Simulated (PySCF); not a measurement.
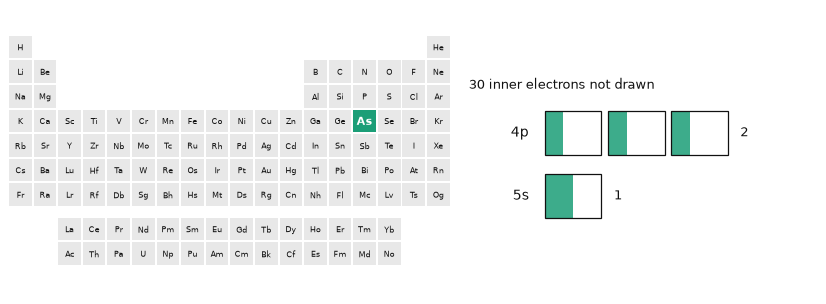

Fig. 1: Left, the place of arsenic in the periodic table; right, the outer shells of the nominal configuration: a box for each of the 2l + 1 orbitals, shaded by the share of the shell that is filled, with the electron count at the right.

## Atomic calculation, with input and output: As

As, configuration 1s2 2s2 2p6 3s2 3p6 3d10 4s2 4p2 5s1, multiplicity 4. Level asked for: unrestricted M06-L, aug-cc-pwCVTZ-PP with ECP10, scalar-relativistic core potential (PySCF).

### Input file
```python
from pyscf import gto, scf, dft, mp, cc
import basis_set_exchange as bse
txt = bse.get_basis("aug-cc-pwCVTZ-PP", elements=["As"], fmt="nwchem", header=False)
cut = txt.index("\nECP")
mol = gto.M(atom="As 0 0 0", charge=0, spin=3, symmetry="D2h",
            basis=gto.basis.parse(txt[:cut]),
            ecp={"As": gto.basis.parse_ecp(txt[cut:])})
mf = dft.UKS(mol, xc="M06L")
mf.irrep_nelec = {'Ag': (5, 4), 'B1g': (1, 1), 'B2g': (1, 1), 'B3g': (1, 1), 'B1u': (2, 1), 'B2u': (2, 1), 'B3u': (1, 1)}
mf.kernel()
```

The script is an equivalent of what the driver set up; the driver started from orbitals of its own, so the log can be shorter than this script's would be, and it computed the properties (radii, ⟨L²⟩, response) afterwards. It held the occupations shell by shell, which the script's counts by irreducible representation don't always enforce.

The run was one of a batch that the task file lists, launched with:
```bash
OMP_NUM_THREADS=1 python <driver script> TASK.json OUT
```

### The program's output (extracts)
```
damping factor = 0
level_shift factor = 0
DIIS = <class 'pyscf.scf.diis.CDIIS'>
diis_start_cycle = 1
diis_space = 10
diis_damp = 0
SCF conv_tol = 1e-09
SCF conv_tol_grad = None
number electrons alpha = 13  beta = 10
XC functionals = M06L
    Y. Zhao and D. G. Truhlar.,  J. Chem. Phys. 125, 194101 (2006)
    Y. Zhao and D. G. Truhlar.,  J. Chem. Phys. 125, 194101 (2006)
    Y. Zhao and D. G. Truhlar.,  Theor. Chem. Acc. 120, 215 (2008)
cycle= 1 E= -332.212911449518  delta_E= -0.0115  |g|= 0.0193  |ddm|= 1.65
cycle= 2 E= -332.213034427303  delta_E= -0.000123  |g|= 0.0136  |ddm|= 0.178
cycle= 3 E= -332.213057161315  delta_E= -2.27e-05  |g|= 0.00634  |ddm|= 0.0241
cycle= 4 E= -332.213063096385  delta_E= -5.94e-06  |g|= 0.000686  |ddm|= 0.0182
cycle= 5 E= -332.213064065947  delta_E= -9.7e-07  |g|= 0.000219  |ddm|= 0.0143
cycle= 6 E= -332.213064174259  delta_E= -1.08e-07  |g|= 0.00011  |ddm|= 0.00395
cycle= 7 E= -332.213064195017  delta_E= -2.08e-08  |g|= 0.000132  |ddm|= 0.0013
cycle= 8 E= -332.21306416848  delta_E= 2.65e-08  |g|= 0.000103  |ddm|= 0.00125
cycle= 9 E= -332.213064135236  delta_E= 3.32e-08  |g|= 0.000172  |ddm|= 0.00109
cycle= 10 E= -332.213064214783  delta_E= -7.95e-08  |g|= 0.000212  |ddm|= 0.00307
[... 73 cycles left out ...]
cycle= 14 E= -332.213019910115  delta_E= -7.65e-06  |g|= 0.00212  |ddm|= 0.011
cycle= 15 E= -332.213023715676  delta_E= -3.81e-06  |g|= 0.0031  |ddm|= 0.0138
cycle= 16 E= -332.213028600334  delta_E= -4.88e-06  |g|= 0.00313  |ddm|= 0.0079
cycle= 17 E= -332.213034800362  delta_E= -6.2e-06  |g|= 0.00271  |ddm|= 0.00748
cycle= 18 E= -332.213041056917  delta_E= -6.26e-06  |g|= 0.00155  |ddm|= 0.00973
cycle= 19 E= -332.213044569454  delta_E= -3.51e-06  |g|= 0.00151  |ddm|= 0.00556
cycle= 20 E= -332.213047442424  delta_E= -2.87e-06  |g|= 0.00152  |ddm|= 0.00571
cycle= 21 E= -332.213049377022  delta_E= -1.93e-06  |g|= 0.00171  |ddm|= 0.00526
cycle= 22 E= -332.213050323423  delta_E= -9.46e-07  |g|= 0.00206  |ddm|= 0.00467
cycle= 23 E= -332.213053053322  delta_E= -2.73e-06  |g|= 0.00171  |ddm|=
```

### Outcome

- outcome: not converged
- total energy (valence electrons, under a core potential): −332.213061 hartree
- ⟨S²⟩: 3.753
- ⟨L²⟩: 2.04
- SCF iterations: 100
- hardware: 1 CPU thread, shared host
- CPU time: 57 s (integrals apart)

### Diagnosis

The run did not meet its convergence test in 100 iterations, so its last values are not results. This is not the ground configuration of the species.
